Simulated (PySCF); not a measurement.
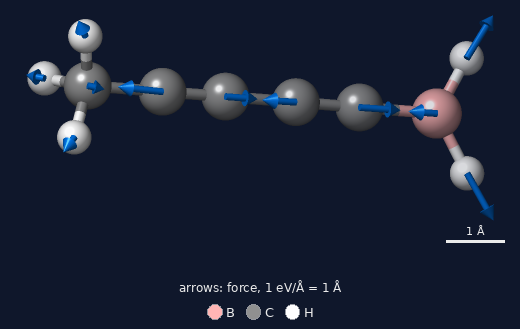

Starting geometry of C5H5B with the computed forces as blue arrows. A ball-and-stick model, seen at a tilt.

The start comes from GFN2-xTB.

Theory: PySCF, PBE0-D3(BJ)/def2-SVP geometry optimisation, gas phase. 

**What follows when this structure is relaxed?**

It isn't relaxed: the largest force vector, on H atoms, is 0.95 eV/Å. The final displacements follow the starting forces only in part (cosine between the two patterns 0.49). The largest moves after the best rigid fit, 0.063 Å, are those of H atoms. By element the largest moves are H 0.063 Å, B 0.030 Å, C 0.022 Å. Among the contacts that change: B–H 1.171 → 1.208 Å, B–C 1.485 → 1.498 Å, C–C 1.220 → 1.232 Å, C–C 1.210 → 1.221 Å. After 3 geometry steps the energy has fallen by 1.49 kcal/mol.

Time and hardware: the PBE0-D3(BJ)/def2-SVP geometry optimisation behind this (11 atoms in its input) took 14 s of wall time on one thread of Arm Neoverse V2, with a peak memory of 0.42 GiB. The host was shared, so the time is rough.
